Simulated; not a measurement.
**B on Rh(111): change of the work function**

Wanted: Δφ(θ) for B/Rh(111), starting from the fcc site.

Program: an electronic-structure code. Level of theory: plane-wave DFT, PBE, built-in PAW. Results are calculated unless marked as measured.

## Step 1: The starting structure

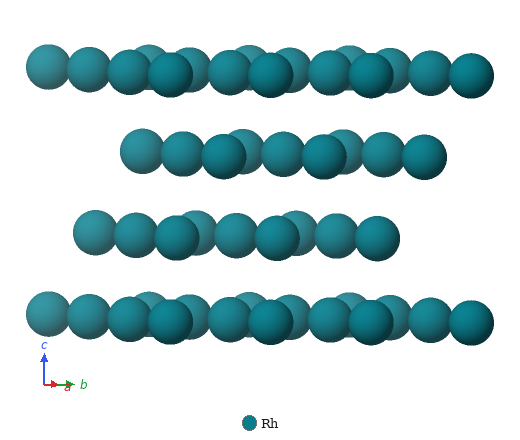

The starting structure, seen from the side, with the c axis up (rhodium blue). 3×3×1 cells are drawn. Some periodic images of atoms are drawn too.

The cell holds 4 atoms: 4 Rh. Cell: a = 2.687 Å, b = 2.687 Å, c = 24.582 Å, α = 90.0°, β = 90.0°, γ = 60.0°. Vacuum lies along c.

## Step 2: The clean slab

The bare slab comes first, as the zero from which every change is counted. The two lowest layers are held at bulk places and the upper ones relax. The dipole correction removes the false field that a one-sided slab makes across the periodic vacuum, so each face gets a flat vacuum level of its own.

input.yaml reads:

```yaml
crystal:
  lattice:
    - [2.6870057685, 0.0, 0.0]
    - [1.3435028843, 2.3270152556, 0.0]
    - [0.0, 0.0, 24.5817930688]
  atoms:
    - { symbol: Rh, position: [0.0, 0.0, 0.3661246344] }
    - { symbol: Rh, position: [0.3333333333, 0.3333333333, 0.4553748781] }
    - { symbol: Rh, position: [0.6666666667, 0.6666666667, 0.5446251219] }
    - { symbol: Rh, position: [0.0, 0.0, 0.6338753656] }
kpoints:
  mp_grid: { grid: [12, 12, 1] }
hamiltonian:
  xc: pbe
scf:
  occupations: { method: fermi_dirac, width: 0.1 }
  convergence: { dr2_threshold: 1.0e-08 }
efield:
  axis: 3
  dipole_correction: true
  ramp_position: 0.97
  ramp_width: 0.06
relax:
  f_tol: 0.02
  max_steps: 60
  constraints: [{ sites: [0, 1] }]
output:
  write_potential: true
  write_density: true
  volumetric_format: npy
```

The run is started by

```console
$ dft run input.yaml --threads 4 --pin off --max-ram 16384MiB --backend cpu --events-out ev --progress --plain --runs-dir out
```

Numbers of over 12 decimals in the logs are rounded to 6 here.

The log of the run:

```text
Engine: dft, x86_64-unknown-linux-gnu
Pseudopotentials: kind: paw
Pseudopotential: Rh, paw, valence charge 17, recommended cutoff 420 eV (normal), Rh.paw
Functional definition: PBE
  parameter kappa = 0.804
  parameter beta = 0.066725
  exchange = pbe_x(kappa = kappa, mu = beta*pi^2/3)
  correlation = pbe_c(beta = beta)
Crystal: 4 atoms, lattice volume = 153.703 Å³
Basis set: ecut = 420 eV, 3065 PW (Γ), exchange–correlation on 36×36×360 points (8 copies of the dense FFT grid, shifted against one another)
Bands: 41, of which v1, the nominal top of the filled ones, is band 34 counted from 1 (33 counted from 0)
Symmetry: 6 space group operations
k-points: 19 of 144 (time reversal used)
Non-local potential: Rh, projectors of the file, l = 0: 3, l = 1: 2, l = 2: 2, l = 3: 1
PAW form: soft (Blöchl's): semilocal exchange-correlation on the pseudo side does not see the compensation charge
PAW one-centre angular grid: Rh, 590 points (default); XC on 64 Gauss nodes
Initial density: superposition of atomic densities (neutral atoms: chi_scale 0, normalization atom), corrected by the library's trained network
Initial wavefunctions: pseudopotential atomic-orbital guess
Functional: x = pbe(κ = 0.804, μ = 0.219515), c = pbe(β = 0.066725)
SCF iter   1: F=—  HF=-25610.048057 eV  |F-HF|=—  |Δ(HF+E_count)|=         —  Δρ=3.00e-3  dr2=7.23e-3  ethr=1.77e-3  p=0.000 e·Å  D=1.39e-13 V/Å  ΔV_dip=-0.00 eV  dr2_dipole=1.99e-7  V_vac-E_F(+/−)=4.98/4.98 eV  ⟨swp⟩=8.3  Hψ=3723  notcnv=0  defer=3
efield: sawtooth ramp at fractional position 0.9700 (set: `efield.ramp_position`, or a place that a band, a saddle search or an elastic batch's reference lends), width 0.0600; the density the first Hamiltonian is built on has a dipole p = 0.000 e·Å; the dipole correction subtracts the counter field D = 1.39e-13 V/Å, which shifts the + side's vacuum level by -0.00 eV against the − side's; the planar-averaged density in the ramp window peaks in size at 3.7e-6 e/Å³
preconditioner: auto → LDOS  [metal: Δε(μ)=0.005 eV  Ē_g=5.586 eV  σ=0.100 eV  W_gap=0.01  n_scr=18 (ndim 8)  ℏωp=18.0 eV  f_vac=0.588  D(μ)=6.30/eV (n_scr^D=38)  β→1.0]
SCF iter   2: F=—  HF=-25610.050251 eV  |F-HF|=—  |Δ(HF+E_count)|=   2.19e-3  Δρ=1.42e-3  dr2=2.83e-3  ethr=1.06e-5  p=0.000 e·Å  D=2.16e-5 V/Å  ΔV_dip=-0.00 eV  dr2_dipole=2.85e-7  V_vac-E_F(+/−)=5.18/5.18 eV  ⟨swp⟩=3.2  Hψ=1977  notcnv=0  defer=5
SCF iter   3: F=—  HF=-25610.049788 eV  |F-HF|=—  |Δ(HF+E_count)|=   4.63e-4  Δρ=6.39e-4  dr2=1.01e-3  ethr=4.16e-6  p=0.000 e·Å  D=7.89e-6 V/Å  ΔV_dip=-0.00 eV  dr2_dipole=2.52e-8  V_vac-E_F(+/−)=5.16/5.16 eV  ⟨swp⟩=3.1  Hψ=1661  notcnv=0  defer=5
SCF iter   4: F=—  HF=-25610.049605 eV  |F-HF|=—  |Δ(HF+E_count)|=   1.83e-4  Δρ=2.42e-4  dr2=8.23e-5  ethr=1.49e-6  p=0.000 e·Å  D=4.71e-6 V/Å  ΔV_dip=-0.00 eV  dr2_dipole=5.91e-10  V_vac-E_F(+/−)=5.17/5.17 eV  ⟨swp⟩=2.0  Hψ=1119  notcnv=0  defer=5
SCF iter   5: F=—  HF=-25610.049589 eV  |F-HF|=—  |Δ(HF+E_count)|=   1.54e-5  Δρ=6.97e-5  dr2=8.06e-6  ethr=1.21e-7  p=0.000 e·Å  D=3.22e-6 V/Å  ΔV_dip=-0.00 eV  dr2_dipole=2.85e-10  V_vac-E_F(+/−)=5.17/5.17 eV  ⟨swp⟩=2.5  Hψ=1423  notcnv=0  defer=5
SCF iter   6: F=—  HF=-25610.049590 eV  |F-HF|=—  |Δ(HF+E_count)|=   4.65e-7  Δρ=1.34e-5  dr2=5.18e-7  ethr=1.18e-8  p=0.000 e·Å  D=1.22e-6 V/Å  ΔV_dip=-0.00 eV  dr2_dipole=2.03e-11  V_vac-E_F(+/−)=5.17/5.17 eV  ⟨swp⟩=2.1  Hψ=1268  notcnv=0  defer=5
SCF iter   7: F=—  HF=-25610.049590 eV  |F-HF|=—  |Δ(HF+E_count)|=   2.80e-7  Δρ=5.15e-6  dr2=1.24e-7  ethr=7.62e-10  p=0.000 e·Å  D=5.86e-7 V/Å  ΔV_dip=-0.00 eV  dr2_dipole=8.88e-12  V_vac-E_F(+/−)=5.17/5.17 eV  ⟨swp⟩=3.3  Hψ=1737  notcnv=0  defer=5
SCF iter   8: F=—  HF=-25610.049590 eV  |F-HF|=—  |Δ(HF+E_count)|=   5.12e-8  Δρ=1.84e-6  dr2=1.44e-8  ethr=1.82e-10  p=0.000 e·Å  D=2.18e-7 V/Å  ΔV_dip=-0.00 eV  dr2_dipole=2.81e-12  V_vac-E_F(+/−)=5.17/5.17 eV  ⟨swp⟩=2.1  Hψ=960  notcnv=0  defer=5
SCF iter   9: F=-25610.049590 eV  HF=-25610.049590 eV  |F-HF|=3.09e-9  |Δ(HF+E_count)|=   5.53e-9  Δρ=5.60e-7  dr2=7.93e-10  ethr=1.47e-11  p=0.000 e·Å  D=8.84e-8 V/Å  ΔV_dip=-0.00 eV  dr2_dipole=2.62e-13  V_vac-E_F(+/−)=5.17/5.17 eV  ⟨swp⟩=9.8  Hψ=5442  notcnv=0
SCF 1 converged in 9 iterations: F = -25610.049590 eV  dr2 = 7.93e-10
  greatest PAW one-centre occupation: 1.000 electrons in one spin orbital (limit 2), on the Rh atom at site 2 (counted from 0), in its partial waves of l = 0
relax step   1: F+E_penalty+E_count = -25610.04959025 eV  Δ(F+E_penalty+E_count) = +0.000e0 eV  max|allowed force component| = 3.499e-2 eV/Å  Δτ_max = 0.0000 Å  (9 SCF iters, accepted)
Initial density: handed on by an earlier stage of this run
Initial wavefunctions: those handed on with the density
iter 1 solved again at ethr=2.02e-5 eV; its pass at ethr=3.10e-3 eV (dr2=1.37e-2 eV) is discarded
SCF iter   1: F=—  HF=-25610.049954 eV  |F-HF|=—  |Δ(HF+E_count)|=         —  Δρ=1.41e-3  dr2=1.32e-2  ethr=2.02e-5  p=-0.000 e·Å  D=-1.47e-8 V/Å  ΔV_dip=0.00 eV  dr2_dipole=4.55e-3  V_vac-E_F(+/−)=5.17/5.17 eV  ⟨swp⟩=1.3  Hψ=2099  notcnv=0  defer=5
efield: sawtooth ramp at fractional position 0.9700 (set: `efield.ramp_position`, or a place that a band, a saddle search or an elastic batch's reference lends), width 0.0600; the density the first Hamiltonian is built on has a dipole p = -0.000 e·Å; the dipole correction subtracts the counter field D = -1.47e-8 V/Å, which shifts the + side's vacuum level by +0.00 eV against the − side's; the planar-averaged density in the ramp window peaks in size at 1.1e-6 e/Å³
preconditioner: auto → LDOS  [metal: Δε(μ)=0.011 eV  Ē_g=5.583 eV  σ=0.100 eV  W_gap=0.03  n_scr=18 (ndim 8)  ℏωp=18.0 eV  f_vac=0.589  D(μ)=6.28/eV (n_scr^D=38)  β→1.0]
SCF iter   2: F=—  HF=-25610.049808 eV  |F-HF|=—  |Δ(HF+E_count)|=   1.46e-4  Δρ=5.73e-4  dr2=4.48e-4  ethr=1.95e-5  p=-0.000 e·Å  D=-7.30e-5 V/Å  ΔV_dip=0.00 eV  dr2_dipole=6.03e-5  V_vac-E_F(+/−)=5.17/5.17 eV  ⟨swp⟩=1.3  Hψ=785  notcnv=0  defer=5
SCF iter   3: F=—  HF=-25610.049718 eV  |F-HF|=—  |Δ(HF+E_count)|=   9.03e-5  Δρ=3.44e-4  dr2=2.78e-4  ethr=6.58e-7  p=0.000 e·Å  D=3.36e-4 V/Å  ΔV_dip=-0.01 eV  dr2_dipole=5.68e-5  V_vac-E_F(+/−)=5.16/5.17 eV  ⟨swp⟩=3.8  Hψ=1937  notcnv=0  defer=5
SCF iter   4: F=—  HF=-25610.049673 eV  |F-HF|=—  |Δ(HF+E_count)|=   4.46e-5  Δρ=4.06e-5  dr2=4.97e-6  ethr=4.09e-7  p=0.000 e·Å  D=1.14e-4 V/Å  ΔV_dip=-0.00 eV  dr2_dipole=1.05e-8  V_vac-E_F(+/−)=5.17/5.17 eV  ⟨swp⟩=2.0  Hψ=1120  notcnv=0  defer=5
SCF iter   5: F=—  HF=-25610.049673 eV  |F-HF|=—  |Δ(HF+E_count)|=   4.88e-7  Δρ=1.60e-5  dr2=7.23e-7  ethr=7.30e-9  p=0.000 e·Å  D=1.16e-4 V/Å  ΔV_dip=-0.00 eV  dr2_dipole=1.39e-8  V_vac-E_F(+/−)=5.17/5.17 eV  ⟨swp⟩=3.6  Hψ=1778  notcnv=0  defer=5
SCF iter   6: F=—  HF=-25610.049674 eV  |F-HF|=—  |Δ(HF+E_count)|=   4.90e-7  Δρ=5.87e-6  dr2=1.10e-7  ethr=1.06e-9  p=0.000 e·Å  D=1.19e-4 V/Å  ΔV_dip=-0.00 eV  dr2_dipole=8.32e-9  V_vac-E_F(+/−)=5.17/5.17 eV  ⟨swp⟩=2.1  Hψ=1045  notcnv=0  defer=5
SCF iter   7: F=-25610.049674 eV  HF=-25610.049674 eV  |F-HF|=3.72e-8  |Δ(HF+E_count)|=   1.27e-7  Δρ=1.68e-6  dr2=5.92e-9  ethr=1.47e-11  p=0.000 e·Å  D=1.18e-4 V/Å  ΔV_dip=-0.00 eV  dr2_dipole=1.28e-11  V_vac-E_F(+/−)=5.17/5.17 eV  ⟨swp⟩=8.8  Hψ=6143  notcnv=0
SCF 2 converged in 7 iterations: F = -25610.049674 eV  dr2 = 5.92e-9
relax step   2: F+E_penalty+E_count = -25610.04967410 eV  Δ(F+E_penalty+E_count) = -8.384e-5 eV  max|allowed force component| = 2.244e-2 eV/Å  Δτ_max = 0.0127 Å  (7 SCF iters, accepted)
SCF iter   1: F=—  HF=-25610.049758 eV  |F-HF|=—  |Δ(HF+E_count)|=         —  Δρ=5.17e-4  dr2=1.81e-3  ethr=2.64e-5  p=0.000 e·Å  D=1.18e-4 V/Å  ΔV_dip=-0.00 eV  dr2_dipole=6.21e-4  V_vac-E_F(+/−)=5.17/5.17 eV  ⟨swp⟩=2.1  Hψ=1238  notcnv=0  defer=5
efield: sawtooth ramp at fractional position 0.9700 (set: `efield.ramp_position`, or a place that a band, a saddle search or an elastic batch's reference lends), width 0.0600; the density the first Hamiltonian is built on has a dipole p = 0.000 e·Å; the dipole correction subtracts the counter field D = 1.18e-4 V/Å, which shifts the + side's vacuum level by -0.00 eV against the − side's; the planar-averaged density in the ramp window peaks in size at 9.0e-7 e/Å³
preconditioner: auto → LDOS  [metal: Δε(μ)=0.011 eV  Ē_g=5.578 eV  σ=0.100 eV  W_gap=0.03  n_scr=18 (ndim 8)  ℏωp=18.0 eV  f_vac=0.589  D(μ)=6.28/eV (n_scr^D=38)  β→1.0]
SCF iter   2: F=—  HF=-25610.049744 eV  |F-HF|=—  |Δ(HF+E_count)|=   1.35e-5  Δρ=1.96e-4  dr2=5.12e-5  ethr=2.66e-6  p=0.000 e·Å  D=1.57e-4 V/Å  ΔV_dip=-0.00 eV  dr2_dipole=7.87e-6  V_vac-E_F(+/−)=5.17/5.17 eV  ⟨swp⟩=1.2  Hψ=936  notcnv=0  defer=5
SCF iter   3: F=—  HF=-25610.049729 eV  |F-HF|=—  |Δ(HF+E_count)|=   1.48e-5  Δρ=1.13e-4  dr2=3.33e-5  ethr=7.53e-8  p=0.000 e·Å  D=2.76e-6 V/Å  ΔV_dip=-0.00 eV  dr2_dipole=7.51e-6  V_vac-E_F(+/−)=5.17/5.17 eV  ⟨swp⟩=3.4  Hψ=1737  notcnv=0  defer=5
SCF iter   4: F=—  HF=-25610.049724 eV  |F-HF|=—  |Δ(HF+E_count)|=   5.52e-6  Δρ=1.39e-5  dr2=6.44e-7  ethr=4.90e-8  p=0.000 e·Å  D=7.60e-5 V/Å  ΔV_dip=-0.00 eV  dr2_dipole=1.22e-8  V_vac-E_F(+/−)=5.17/5.17 eV  ⟨swp⟩=2.0  Hψ=1111  notcnv=0  defer=5
SCF iter   5: F=—  HF=-25610.049722 eV  |F-HF|=—  |Δ(HF+E_count)|=   2.25e-6  Δρ=5.64e-6  dr2=9.34e-8  ethr=9.47e-10  p=0.000 e·Å  D=7.49e-5 V/Å  ΔV_dip=-0.00 eV  dr2_dipole=3.83e-9  V_vac-E_F(+/−)=5.17/5.17 eV  ⟨swp⟩=3.6  Hψ=1646  notcnv=0  defer=5
SCF iter   6: F=—  HF=-25610.049722 eV  |F-HF|=—  |Δ(HF+E_count)|=   1.30e-7  Δρ=1.95e-6  dr2=1.18e-8  ethr=1.37e-10  p=0.000 e·Å  D=7.30e-5 V/Å  ΔV_dip=-0.00 eV  dr2_dipole=7.96e-10  V_vac-E_F(+/−)=5.17/5.17 eV  ⟨swp⟩=2.2  Hψ=1084  notcnv=0  defer=5
SCF iter   7: F=-25610.049722 eV  HF=-25610.049722 eV  |F-HF|=9.66e-9  |Δ(HF+E_count)|=   1.96e-8  Δρ=6.18e-7  dr2=1.02e-9  ethr=1.47e-11  p=0.000 e·Å  D=7.30e-5 V/Å  ΔV_dip=-0.00 eV  dr2_dipole=1.28e-12  V_vac-E_F(+/−)=5.17/5.17 eV  ⟨swp⟩=9.8  Hψ=5447  notcnv=0
SCF 3 converged in 7 iterations: F = -25610.049722 eV  dr2 = 1.02e-9
relax step   3: F+E_penalty+E_count = -25610.04972167 eV  Δ(F+E_penalty+E_count) = -4.757e-5 eV  max|allowed force component| = 3.972e-4 eV/Å  Δτ_max = 0.0047 Å  (7 SCF iters, accepted)
NSCF: frozen V_eff on 19 k-points
the band table was solved once a step of the walk had ended and its energy, with any forces and stress, was formed, with the checks that follow a solve (3905 applications of the Hamiltonian). They found nothing against the state; the energy, forces and stress were not computed again (output.eigenvalues in the input reference)
WARN: The output density's exchange-correlation potential varies sharply where the density is thin. Do not read a vacuum level from v_tot or v_xc, or from such a field of the output density. On a cell that repeats whose density bears no net charge and no dipole along the vacuum's axis use v_es (v_loc + v_h of the components); under efield.dipole_correction with no amplitude use v_es + v_field, which holds any externa [...]
SCF converged after 7 iterations
Free energy (F): -25610.049722 eV
Harris-Foulkes:  -25610.049722 eV  (|F-HF|=9.66e-9)
Internal energy: -25609.837670 eV  (E = F + TS)
E sigma→0 (E₀):  -25609.943696 eV
Entropy (-TS):   -0.212052 eV (-53.013 meV/atom)
Fermi energy:    4.706112 eV
Dipole field:    D = 0.000071 V/Å  (p = 0.000061 e·Å, saw-weighted, corrected)
Work function:   Φ+ = 5.1674 eV   Φ− = 5.1692 eV
Levels:          The Fermi level and band energies are counted from a zero that moves with the ramp; work functions are not
--- Per-component energies (eV) ---
  E_band       = -1526.571700
  E_kinetic    = 2290.090188
  E_local      = -122491.003680  (includes V_loc(G=0)·N_el)
  E_nonlocal   = 1421.302649
  E_hartree    = 59724.727831
  E_xc         = -884.908045
  E_vxc        = -1110.509521  (∫ρ·V_xc dr)
  E_paw        = -14348.611590  (= ΣΔE_a)
  E_vpaw       = -1085.912725  (= ΣTr[D̂ρ^β])
  E_aug_tail   = 0.003404  (compensation charges beyond the density's cutoff)
  E_efield     = 0.000000  (sawtooth field / dipole correction)
  E_vefield    = 0.000014  (∫n·V_field dr)
  E_ewald      = 48678.561573
  E_smearing   = -0.212052  (= −TS)
  E_closure    = -0.000000  (closes the sum)
  Σ components = -25610.049722   (vs F -25610.049722, Δ=0.00e0)
--- Forces (eV/Å), atoms counted from 1 ---
  atom   1  Rh    -0.00000000     0.00000000     0.03097956
  atom   2  Rh     0.00000000    -0.00000000    -0.03084733
  atom   3  Rh    -0.00000000     0.00000000    -0.00039719
  atom   4  Rh    -0.00000000    -0.00000000     0.00027301
  max |Σ_I F_I| component: 8.05e-6 eV/Å
--- Band table (eV; the first three rows and the last of 19) ---
  k-point 0: bands = [... 30 lower, 2.7526, 3.6994, 3.6994, 3.9980, 3.9980, 4.7099, 4.7099, 4.8205, ... 3 higher]
  k-point 1: bands = [... 30 lower, 2.5536, 3.5756, 3.5774, 3.8488, 4.0260, 4.1381, 4.5315, 4.7073, ... 3 higher]
  k-point 2: bands = [... 30 lower, 2.9651, 3.0842, 3.3252, 3.5013, 3.8110, 4.0323, 4.6964, 5.0882, ... 3 higher]
  k-point 18: bands = [... 30 lower, 3.6443, 3.6486, 4.5244, 4.8653, 4.9521, 4.9529, 11.6585, 11.8523, ... 3 higher]
--- Relaxed structure (3 steps of the walk, 3 accepted, 0 SCFs on fresh bases) ---
  F+E_penalty+E_count = -25610.04972167 eV   max|allowed force component| = 3.972e-4 eV/Å
  atoms:
    - { symbol: Rh, position: [0.0, 0.0, 0.3661246344] }
    - { symbol: Rh, position: [0.333333, 0.333333, 0.455375] }
    - { symbol: Rh, position: [0.666667, 0.666667, 0.544472] }
    - { symbol: Rh, position: [0, 0, 0.633551] }
```

The job ended after 26 s (4 threads of AMD EPYC 7571, shared host; peak memory 0.55 GiB).

The steps of the relaxation:

| step | energy less that of the first step (eV) | largest force component (eV/Å) |
| --- | --- | --- |
| 1 | 0.0000 | 0.0350 |
| 2 | -0.0001 | 0.0224 |
| 3 | -0.0001 | 0.0004 |

The run keeps the 6 symmetry operations that it works with, so distortions that break them were not tested.

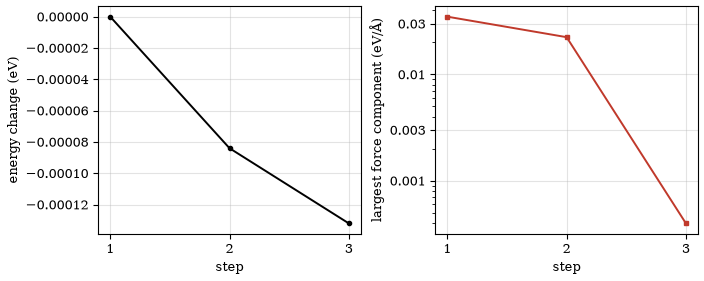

Energy and largest force along the relaxation.

Final coordinates:

```cif
data_structure
_symmetry_space_group_name_H-M 'P 1'
_symmetry_Int_Tables_number 1
_cell_length_a 2.6870
_cell_length_b 2.6870
_cell_length_c 24.5818
_cell_angle_alpha 90.000
_cell_angle_beta 90.000
_cell_angle_gamma 60.000
_cell_volume 153.70
loop_
_atom_site_label
_atom_site_type_symbol
_atom_site_fract_x
_atom_site_fract_y
_atom_site_fract_z
_atom_site_occupancy
Rh1 Rh 0.00000 0.00000 0.36612 1
Rh2 Rh 0.33333 0.33333 0.45537 1
Rh3 Rh 0.66667 0.66667 0.54447 1
Rh4 Rh 0.00000 0.00000 0.63355 1
```

This step gave:

| Property | Result |
| --- | --- |
| energy at zero smearing | -25609.9437 eV |
| work function, upper face | 5.167 eV |
| dipole along the normal | 6.05e-5 e·Å |

Running mean over 2.194 Å of the planar mean; the ramp of the sawtooth is left out. The electron's electrostatic potential energy less the Fermi level by z:

| z (Å) | electron's electrostatic potential energy less the Fermi level (eV) |
| --- | --- |
| 4 | 5.17 |
| 5 | 5.16 |
| 6 | 5.10 |
| 7 | 4.16 |
| 8 | -5.57 |
| 9 | -12.7 |
| 10 | -13.1 |
| 11 | -13.2 |
| 12 | -13.3 |
| 13 | -13.3 |
| 14 | -13.2 |
| 15 | -13.0 |
| 16 | -11.5 |
| 17 | 0.143 |
| 18 | 4.85 |
| 19 | 5.14 |
| 20 | 5.17 |
| 21 | 5.17 |

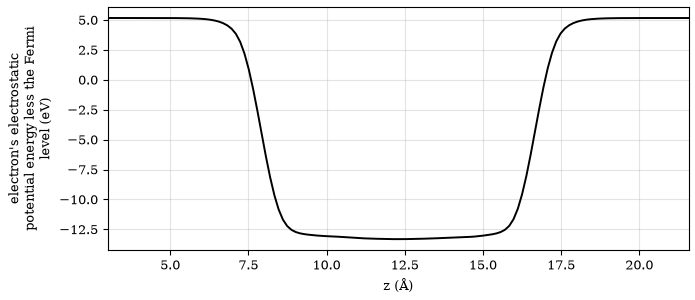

Electron's electrostatic potential energy less the Fermi level, plotted against z.

The relaxation took 3 steps and lowered the energy by 1.3e-4 eV; the largest force on the free atoms ends at 4.0e-4 eV/Å.

The work function of the upper face is 5.17 eV.

(Part 1 of 4 ends here.)

[Logs are printed without paths, hosts, clocks, repeated set-up lines and the standing remarks that a program may print on its own settings, such as how far it seeks lower states.]

[Hosts, paths, dates, database ids (printed as entryN), source tags and the programs' standing remarks are cut or masked in the printed files.]

[Maps of the electrostatic potential energy from the program leave out the sawtooth potential of an applied field or a dipole correction, so their vacuum need not be flat; planar profiles and work functions include it.]
